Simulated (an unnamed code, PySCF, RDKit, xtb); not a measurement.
**Which structure has the formula CHF2OSi?**

Task: start from the formula CHF2OSi (odd number of electrons), draw up candidate structures, narrow them down in stages, and characterise the one that lies lowest at 600 K.

The funnel: GFN2-xTB relaxations, single points with a density functional, relaxations at B3LYP/6-31G*, harmonic vibrations, and a last energy at a higher level. All values are calculated.

6 further runs of the same task are left out: 1 that didn't finish, 5 set aside as unsound or not needed.

## Step 1: Drawing up candidates

A program enumerates the bonding patterns with one Lewis structure each (two rings at most, one unusual centre or charged pair), with their diastereomers. O–O, O–halogen and N–halogen bonds and N–N–N chains are not drawn. That gives 25 candidates.

c039 F[C@@H]1O[Si]1F; c088 F[CH]O[Si]F; c126 O=[Si](F)[CH]F; c128 O/C(F)=[Si]/F; c150 O[Si]=C(F)F; c162 O=[C][SiH](F)F; c206 F[Si]1(F)[CH]O1; c213 [O]C(F)(F)[SiH]; c216 O=C[Si](F)F; c226 [CH]O[Si](F)F; c266 FC1(F)O[SiH]1; c293 O=[SiH][C](F)F; c331 [CH+]=[Si-]([O])(F)F; c421 O/[Si](F)=[C]\F; c470 O=[Si]C(F)F; c567 O=C(F)[SiH]F; c603 [O][C@H](F)[Si]F; c605 F[C]O[SiH]F; c696 O/[Si](F)=[C]/F; c708 [O][Si@H-](F)=[C+]F; c763 O[C]=[Si](F)F; c819 O/C(F)=[Si]\F; c868 F[C]1[OH+][Si-]1F; c893 F[C]1O[Si@@H]1F; c972 F[C](F)O[SiH].

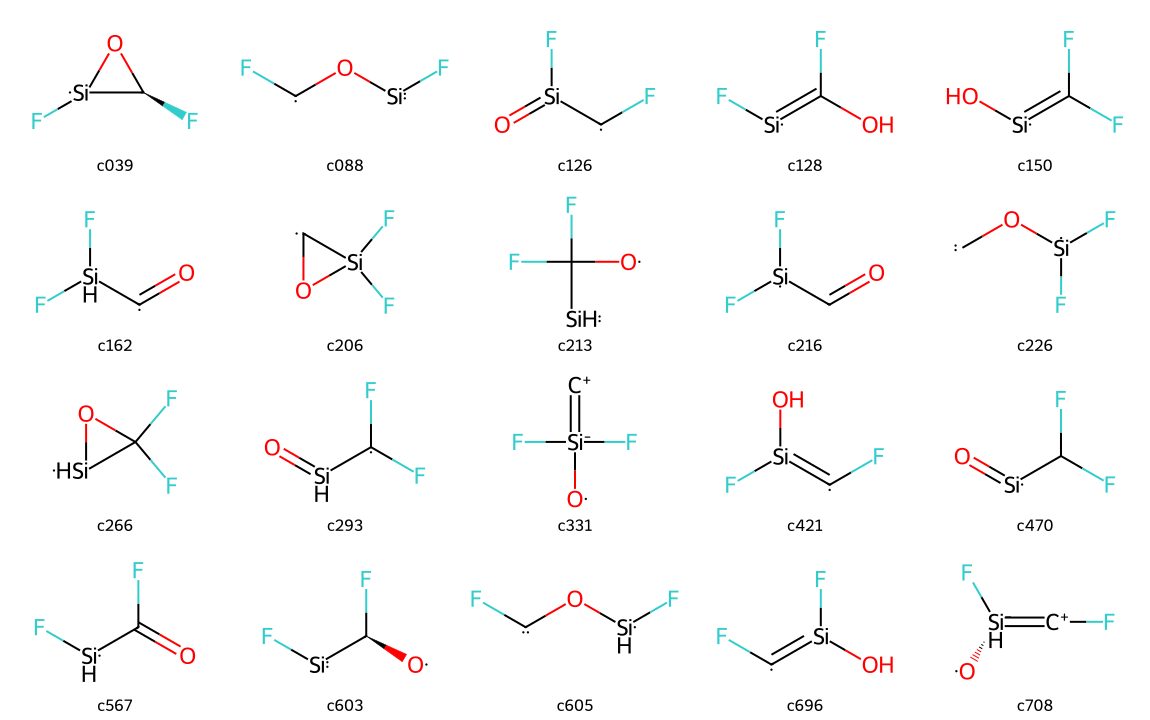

Structural formulas of the candidates (the first 20).

Candidates are built by distance geometry, with a force field where one applies, in up to four conformers (letters a to d). 16 starts with atoms placed at random are added, to find patterns that the rules miss.

## Step 2: Cheap relaxation of all starts

All 49 starts are relaxed the same way. One of them, c088a (enumerated, embedded by distance geometry and MMFF94), in full:

start.xyz reads:

```xyz
6
c088a
C     -0.569505     1.300239     0.425352
F      0.487804     0.802273    -0.204252
F      0.379322     1.976885     4.131212
O     -0.560319     1.819044     1.692626
Si     0.715249     1.372340     2.726755
H     -1.296426     1.695872    -0.202681
```

Run with:

```console
xtb start.xyz --gfn 2 --opt --uhf 1
```

Output, shortened:

```text
* xtb version 6.7.1
[...]
          :  # basis functions                  27          :
[...]
          :  # electrons                        29          :
[...]
          :  Hamiltonian                  GFN2-xTB          :
[...]
          :  net charge                          0          :
          :  unpaired electrons                  1          :
[...]
   *** convergence criteria satisfied after 12 iterations ***
[...]
   *** GEOMETRY OPTIMIZATION CONVERGED AFTER 19 ITERATIONS ***
[...]
   *** convergence criteria satisfied after 3 iterations ***
[...]
         ::                     SUMMARY                     ::
         :::::::::::::::::::::::::::::::::::::::::::::::::::::
         :: total energy             -17.906599720200 Eh    ::
         :: gradient norm              0.000799523866 Eh/a0 ::
         :: HOMO-LUMO gap              1.894274209725 eV    ::
         ::.................................................::
         :: SCC energy               -17.972535304701 Eh    ::
         :: -> isotropic ES            0.037140157822 Eh    ::
         :: -> anisotropic ES         -0.002043919462 Eh    ::
         :: -> anisotropic XC         -0.010710827508 Eh    ::
         :: -> dispersion             -0.002946950270 Eh    ::
         :: repulsion energy           0.065935584501 Eh    ::
         :: add. restraining           0.000000000000 Eh    ::
         :: total charge              -0.000000000000 e     ::
         :::::::::::::::::::::::::::::::::::::::::::::::::::::
[...]
        15        1.0000           -0.3270681              -8.9000 (HOMO)
        16                         -0.2574548              -7.0057 (LUMO)
[...]
     #   Z          covCN         q      C6AA      α(0)
     1   6          2.596     0.192    23.920     7.998
     2   9          0.784    -0.222    11.469     4.000
     3   9          0.705    -0.266    11.956     4.083
     4   8          1.624    -0.272    18.540     5.812
     5  14          1.505     0.515   184.523    28.976
     6   1          0.926     0.053     2.279     2.361
[...]
     #   Z sym  total        # sym  WBO       # sym  WBO       # sym  WBO
 ---------------------------------------------------------------------------
     1   6      3.394 --     4      1.280     2      1.003     6      0.950
                             5      0.148
     2   9      1.113 --     1      1.003
     3   9      1.209 --     5      1.162
     4   8      2.450 --     1      1.280     5      1.064
     5  14      2.422 --     3      1.162     4      1.064     1      0.148
     6   1      0.997 --     1      0.950
 ---------------------------------------------------------------------------
[...]
molecular dipole:
                 x           y           z       tot (Debye)
 q only:        0.617       0.314       0.018
   full:       -0.032       0.369      -0.116       0.987
molecular quadrupole (traceless):
[...]
          | TOTAL ENERGY              -17.906599720200 Eh   |
          | GRADIENT NORM               0.000799523866 Eh/α |
          | HOMO-LUMO GAP               1.894274209725 eV   |
           -------------------------------------------------
[...]
```

Hardware: 1 thread of Arm Neoverse V1, shared host.

## Step 3: The minima found

49 of the 49 relaxations converged; 12 ended on a minimum already found. 37 distinct structures remain, the lowest 22 here:

| label | start | SMILES after | spin | energy (kcal/mol) | note |
| --- | --- | --- | --- | --- | --- |
| c162a | drawn | O=[C][SiH](F)F | doublet | 0.0 |  |
| c107 | random | O=[C][SiH](F)F | doublet | 4.5 |  |
| c126a | drawn | O=[Si](F)[CH]F | doublet | 7.7 |  |
| c626 | random and drawn | O=[Si](F)[CH]F | doublet | 9.7 |  |
| c034 | random and drawn | O=C[Si](F)F | doublet | 14.0 |  |
| c331a | drawn | F[Si]1(F)[CH]O1 | doublet | 21.7 | bonds changed |
| c088a | drawn | F[CH]O[Si]F | doublet | 25.2 |  |
| c088b | drawn | F[CH]O[Si]F | doublet | 25.6 |  |
| c946 | random and drawn | O=C(F)[SiH]F | doublet | 31.8 |  |
| c316 | random and drawn | O[C]=[Si](F)F | doublet | 34.8 |  |
| c293b | drawn | O=[SiH][C](F)F | doublet | 36.2 |  |
| c226b | drawn | [CH][O][Si]([F])[F] ‡ | doublet | 37.3 |  |
| c291 | random | O[C]=[Si](F)F | doublet | 37.6 |  |
| c470a | drawn | O=[Si]C(F)F | doublet | 39.8 |  |
| c039a | drawn | F[C@@H]1O[Si]1F | doublet | 40.4 |  |
| c039b | drawn | F[C@@H]1O[Si]1F | doublet | 40.7 |  |
| c708a | drawn | F[C]1O[Si@@H]1F | doublet | 41.8 | bonds changed |
| c605b | drawn | F[C]O[SiH]F | doublet | 43.7 |  |
| c893a | drawn | F[C]1O[Si@@H]1F | doublet | 44.5 |  |
| c605a | drawn | F[C]O[SiH]F | doublet | 45.7 |  |
| c696a | drawn | O/[Si](F)=[C]/F | doublet | 47.5 |  |
| c603a | drawn | [O][CH]([F])[Si][F] ‡ | doublet | 50.9 |  |

‡ marks the bonded skeleton alone, with all bonds drawn single: no Lewis structure was assigned that passes a check against the bond lengths.

GFN2-xTB has no spin polarisation, so it can't rank spin states and is rough for open shells.

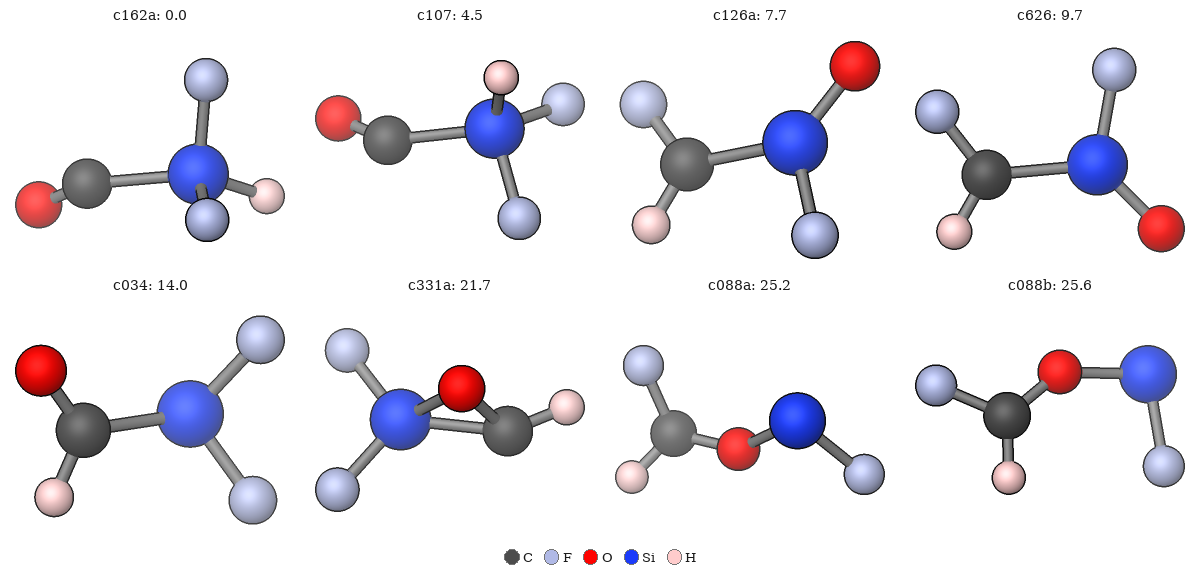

The 8 lowest minima that did not fall apart, with their GFN2-xTB energies in kcal/mol.

## Step 4: Screening with a density functional

A choice of the minima (the low ones first, few conformers of a pattern, up to a cap) and the lowest that fell apart get a single point at r2SCAN-D4/def2-SVP on the tight-binding geometry, and one at HF/STO-3G for comparison. The first, c162a:

input.yaml reads:

```yaml
crystal:
  periodic: [false, false, false]
  atoms:
    - symbol: C
      position_ang: [-3.083665, 1.872608, -0.693721]
    - symbol: F
      position_ang: [-0.826920, 0.730981, 0.210194]
    - symbol: F
      position_ang: [-2.953993, 0.424116, 1.565952]
    - symbol: O
      position_ang: [-3.704512, 2.273304, -1.597919]
    - symbol: Si
      position_ang: [-2.366492, 0.333914, 0.086271]
    - symbol: H
      position_ang: [-2.427699, -1.048973, -0.321907]
basis:
  gaussian:
    orbitals: def2-SVP
scf:
  lower_state_search: off
magnetization:
  spin_polarized: true
  initial_magnetization: 1
hamiltonian:
  xc: {name: r2SCAN}
  dispersion: d4
```

Run with:

```console
dft run input.yaml --threads 1 --pin off --max-ram 2610MiB --events-out events.jsonl --progress --plain --runs-dir runs
```

Output, shortened:

```text
Warning: RAYON_NUM_THREADS=1 ignored (pool sized by the plan → 1); use --threads N
Functional definition: r2SCAN
  name "r2SCAN"
[...]
851 factors; their error is unknown
[...]
mean field -16399.23655817 eV, -602.6608277110 hartree, gradient 7.8e-6 eV, S^2 0.753955; 0 other end points of the search recorded, 0 dependent functions left out
reference -16399.23656577 eV, -602.6608279902 hartree; 24, 23 occupied and 55, 56 virtual orbitals, 851 factors
Total energy: -16399.26274484 eV, -602.6617900533 hartree
Checks for a lower state left out: stability, starts, cluster_reference, orbital_swaps, neighbouring_geometries, increment
```

Run time: 3.9 s. Hardware: 1 thread of Arm Neoverse V1, shared host.

Relative energies in kcal/mol, each column from its lowest structure that stays in one piece:

| label | SMILES | spin | GFN2-xTB | HF/STO-3G | r2SCAN-D4/def2-SVP |
| --- | --- | --- | --- | --- | --- |
| c162a | O=[C][SiH](F)F | doublet | 0.0 | 2.8 | 0.0 |
| c107 | O=[C][SiH](F)F | doublet | 4.5 | 0.0 | 0.6 |
| c034 | O=C[Si](F)F | doublet | 14.0 | 7.9 | 12.1 |
| c331a | F[Si]1(F)[CH]O1 | doublet | 21.7 | 25.5 | 14.3 |
| c088b | F[CH]O[Si]F | doublet | 25.6 | 3.6 | 36.0 |
| c088a | F[CH]O[Si]F | doublet | 25.2 | 2.5 | 37.5 |
| c626 | O=[Si](F)[CH]F | doublet | 9.7 | 39.2 | 37.9 |
| c126a | O=[Si](F)[CH]F | doublet | 7.7 | 41.2 | 38.2 |
| c921 | [F][CH][F].[O][Si] ‡ | doublet | 65.1 | 49.2 | 82.6 |

‡ marks the bonded skeleton alone, with all bonds drawn single: no Lewis structure was assigned that passes a check against the bond lengths.

## Step 5: Refinement at B3LYP/6-31G*

4 candidates are relaxed at B3LYP/6-31G* (chosen among the lowest in one piece). The first, c162a:

input.yaml reads:

```yaml
crystal:
  periodic: [false, false, false]
  atoms:
    - {symbol: C, position_ang: [-3.083665, 1.872608, -0.693721]}
    - {symbol: F, position_ang: [-0.826920, 0.730981, 0.210194]}
    - {symbol: F, position_ang: [-2.953993, 0.424116, 1.565952]}
    - {symbol: O, position_ang: [-3.704512, 2.273304, -1.597919]}
    - {symbol: Si, position_ang: [-2.366492, 0.333914, 0.086271]}
    - {symbol: H, position_ang: [-2.427699, -1.048973, -0.321907]}
basis:
  gaussian:
    orbitals: 6-31G_st_-spherical.json
total_charge: 0
magnetization:
  spin_polarized: true
  initial_magnetization: 1
hamiltonian:
  xc: {name: B3LYP}
relax:
  f_tol: 0.003
```

The basis set 6-31G* is read from a file made from the Basis Set Exchange's data (not shown).

Run with:

```console
dft run input.yaml --threads 1 --pin off --max-ram 2610MiB --events-out events.jsonl --progress --plain --runs-dir runs
```

Output, shortened:

```text
Warning: RAYON_NUM_THREADS=1 ignored (pool sized by the plan → 1); use --threads N
[...]
Functional definition: B3LYP
  name "B3LYP"
[...]
774 factors; integrals over basis functions are off by at most 4.4e-4 eV
[...]
mean field -16412.67019251 eV, -603.1545046674 hartree, gradient 1.9e-5 eV, S^2 0.752749; 2 other end points of the search recorded, 0 dependent functions left out
[...]
reference -16412.67039376 eV, -603.1545120630 hartree; 24, 23 occupied and 52, 53 virtual orbitals, 774 factors
relax step   1: F+E_penalty+E_count = -16412.67019251 eV  Δ(F+E_penalty+E_count) = +0.000e0 eV  max|allowed force component| = 9.566e-1 eV/Å  Δτ_max = 0.0000 Å  (46 SCF iters, accepted)
[...]
relax step   3: F+E_penalty+E_count = -16412.75364224 eV  Δ(F+E_penalty+E_count) = -2.382e-2 eV  max|allowed force component| = 3.378e-1 eV/Å  Δτ_max = 0.0700 Å  (38 SCF iters, accepted)
[...]
774 factors; integrals over basis functions are off by at most 4.7e-4 eV
[...]
mean field -16412.76731232 eV, -603.1580737546 hartree, gradient 4.9e-5 eV, S^2 0.752874; 3 other end points of the search recorded, 0 dependent functions left out
[...]
reference -16412.76751265 eV, -603.1580811165 hartree; 24, 23 occupied and 52, 53 virtual orbitals, 774 factors
Total energy: -16412.76751265 eV, -603.1580811165 hartree
Atom 0 at    -3.076173     1.949724    -0.670619 Å, force     0.000157     0.000059     0.000278 eV/Å
Atom 1 at    -0.765966     0.704431     0.239056 Å, force    -0.000216    -0.000171     0.000052 eV/Å
Atom 2 at    -2.950821     0.392347     1.626105 Å, force     0.000040     0.000127    -0.000255 eV/Å
Atom 3 at    -3.720314     2.109781    -1.650904 Å, force    -0.000328     0.000080    -0.000309 eV/Å
Atom 4 at    -2.329942     0.384845     0.153015 Å, force     0.000336     0.000459     0.000535 eV/Å
Atom 5 at    -2.520065    -0.955178    -0.447783 Å, force     0.000010    -0.000553    -0.000302 eV/Å
Dipole moment:    -0.001634    -0.280810    -0.065516 e Å
```

Run time: 47 s. Hardware: 1 thread of Arm Neoverse V1, shared host.

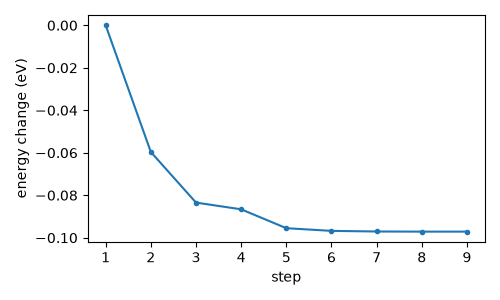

Energy along the run, all evaluated steps.

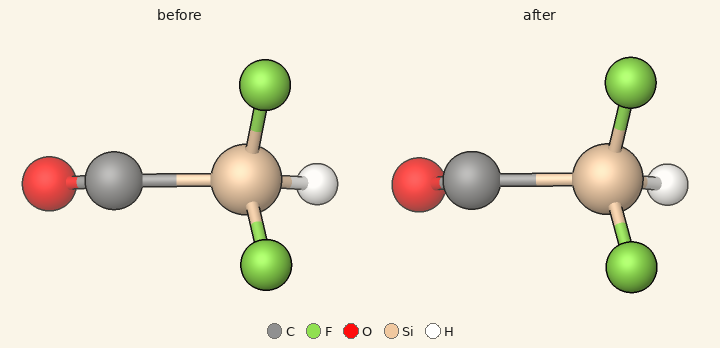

Before and after, at one scale.

After the run. Bond lengths: C1–O4 1.184 Å, C1–Si5 1.919 Å, F2–Si5 1.599 Å, F3–Si5 1.599 Å, Si5–H6 1.481 Å. Angles: O4–C1–Si5 132.6°, C1–Si5–F2 103.9°, C1–Si5–F3 103.9°, F2–Si5–F3 109.2°, C1–Si5–H6 120.9°, F2–Si5–H6 109.2°, F3–Si5–H6 109.2°.

## Step 6: After refinement

| label | spin | r2SCAN-D4/def2-SVP (kcal/mol) | B3LYP/6-31G*, relaxed (kcal/mol) | time |
| --- | --- | --- | --- | --- |
| c107 | doublet | 0.6 | 0.0 | 53 s |
| c162a | doublet | 0.0 | 0.2 | 47 s |
| c034 | doublet | 12.1 | 10.6 | 59 s |
| c331a | doublet | 14.3 | 16.8 | 47 s |

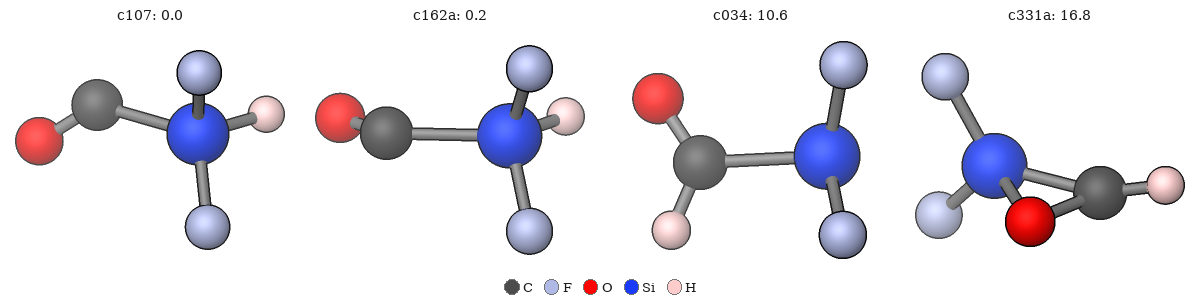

The relaxed structures, with energies at B3LYP/6-31G* in kcal/mol.

## Step 7: Harmonic analysis of the finalists

The lowest few in one piece go on as finalists (c331a drops out). Harmonic vibrations at B3LYP/6-31G* test each finalist and give the zero-point energy and the thermal terms. The first, c107:

input.yaml reads:

```yaml
basis:
  gaussian:
    orbitals: 6-31G_st_-spherical.json
crystal:
  periodic: [false, false, false]
  atoms:
    - {symbol: C, position_ang: [-1.516563, 0.534040, 0.299043]}
    - {symbol: F, position_ang: [-0.251479, -1.604068, 1.514678]}
    - {symbol: F, position_ang: [0.924326, -0.946872, -0.683971]}
    - {symbol: O, position_ang: [-2.110334, 0.954414, -0.632643]}
    - {symbol: Si, position_ang: [0.145167, -0.360712, 0.590001]}
    - {symbol: H, position_ang: [1.003304, 0.588057, 1.321762]}
magnetization:
  spin_polarized: true
  initial_magnetization: 1
hamiltonian:
  xc: {name: B3LYP}
scf:
  lower_state_search: off
phonons: {}
```

The basis set 6-31G* is read from a file made from the Basis Set Exchange's data (not shown).

Run with:

```console
dft run input.yaml --threads 1 --pin off --max-ram 2610MiB --events-out events.jsonl --progress --plain --runs-dir runs
```

Output, shortened:

```text
Warning: RAYON_NUM_THREADS=1 ignored (pool sized by the plan → 1); use --threads N
[... 2 set-up lines as earlier in the session ...]
[...]
774 factors; integrals over basis functions are off by at most 4.7e-4 eV
[...]
mean field -16412.77547265 eV, -603.1583736412 hartree, gradient 8.2e-6 eV, S^2 0.752814; 0 other end points of the search recorded, 0 dependent functions left out
[...]
reference -16412.77567792 eV, -603.1583811846 hartree; 24, 23 occupied and 52, 53 virtual orbitals, 774 factors
[...]
774 factors; integrals over basis functions are off by at most 4.7e-4 eV
mean field -16412.77537171 eV, -603.1583699315 hartree, gradient 2.3e-6 eV, S^2 0.752808; 0 other end points of the search recorded, 0 dependent functions left out
[...]
reference -16412.77557697 eV, -603.1583774747 hartree; 24, 23 occupied and 52, 53 virtual orbitals, 774 factors
[...]
774 factors; integrals over basis functions are off by at most 4.7e-4 eV
[...]
reference -16412.77565803 eV, -603.1583804536 hartree; 24, 23 occupied and 52, 53 virtual orbitals, 774 factors
Total energy: -16412.77567792 eV, -603.1583811846 hartree
Atom 0 at    -1.516563     0.534040     0.299043 Å, force    -0.000964     0.000911    -0.002594 eV/Å
Atom 1 at    -0.251479    -1.604068     1.514678 Å, force    -0.000617     0.000575    -0.000745 eV/Å
Atom 2 at     0.924326    -0.946872    -0.683971 Å, force    -0.000885     0.000751    -0.001124 eV/Å
Atom 3 at    -2.110334     0.954414    -0.632643 Å, force     0.001747    -0.001655     0.002035 eV/Å
Atom 4 at     0.145167    -0.360712     0.590001 Å, force     0.000457    -0.001042     0.002716 eV/Å
Atom 5 at     1.003304     0.588057     1.321762 Å, force     0.000261     0.000458    -0.000288 eV/Å
Dipole moment:     0.194871     0.140440     0.143357 e Å
Vibrations: 97.68 123.61 291.02 323.95 391.69 514.50 819.31 840.86 909.16 993.13 1962.96 2338.96 cm⁻¹, zero-point energy 0.595548 eV
Checks for a lower state left out: stability, starts, cluster_reference, orbital_swaps, neighbouring_geometries, increment
```

Run time: 97 s. Hardware: 1 thread of Arm Neoverse V1, shared host.

## Step 8: Zero-point energy and free-energy terms

At 600 K and 1 atm, ideal gas, rigid rotor and harmonic oscillator:

| label | SMILES | spin | point group | lowest mode (cm⁻¹) | zero-point (kcal/mol) | G − E (kcal/mol) |
| --- | --- | --- | --- | --- | --- | --- |
| c107 | O=[C][SiH](F)F | doublet | C1 | 98 | 13.7 | -32.8 |
| c162a | O=[C][SiH](F)F | doublet | Cs | 74 | 13.5 | -32.4 |
| c034 | O=C[Si](F)F | doublet | C1 | 88 | 14.7 | -32.0 |

Chiral structures get −RT ln 2 for their mirror image.

## Step 9: Last filter: a higher level

Each finalist gets a single point at CCSD(T)/def2-SVP + MP2/def2-TZVPP - MP2/def2-SVP.

c107, CCSD(T)/def2-SVP:

Edit input.yaml of step 7 so:

```diff
@@ -1,4 +1 @@
-basis:
-  gaussian:
-    orbitals: 6-31G_st_-spherical.json
 crystal:
@@ -12,2 +9,5 @@
     - {symbol: H, position_ang: [1.003304, 0.588057, 1.321762]}
+basis:
+  gaussian:
+    orbitals: def2-SVP
 magnetization:
@@ -15,6 +15,6 @@
   initial_magnetization: 1
-hamiltonian:
-  xc: {name: B3LYP}
+correlation:
+  method: ccsd_t
+  frozen_orbitals: {F: 1, H: 0, Si: 5, O: 1, C: 1}
 scf:
-  lower_state_search: off
-phonons: {}
+  omitted_lower_state_checks: [cluster_reference]
```

Run with:

```console
dft run input.yaml --threads 1 --pin off --max-ram 2610MiB --events-out events.jsonl --progress --plain --runs-dir runs
```

Output, shortened:

```text
Warning: RAYON_NUM_THREADS=1 ignored (pool sized by the plan → 1); use --threads N
Functional definition: HF
  name "HF"
[...]
745 factors; integrals over basis functions are off by at most 1.0e-3 eV
[...]
mean field -16350.00763741 eV, -600.8516982415 hartree, gradient 2.3e-6 eV, S^2 0.763596; 4 other end points of the search recorded, 0 dependent functions left out
9 core orbitals not correlated: weight in the atoms' cores, before any rotation towards them, 1.000 or more for the frozen orbitals, at most 0.000 for the correlated occupied ones
reference -16350.00763741 eV, -600.8516982415 hartree; 15, 14 occupied and 55, 56 virtual orbitals, 745 factors
second order -20.35217980 eV of doubles, -0.00000000 eV of singles
cycle   1  -20.14904086 eV  change    2.0e-1 eV  update   1.3e-1
[...]
cycle  14  -20.84881277 eV  change   -2.4e-5 eV  update   1.4e-5
perturbative correction -0.51099153 eV, -0.0187785923 hartree
Total energy: -16371.36744171 eV, -601.6366565713 hartree
Checks for a lower state left out: cluster_reference
```

Wall time 25 s (1 thread of Arm Neoverse V1, shared host).

(Continued in part 2 of 2.)
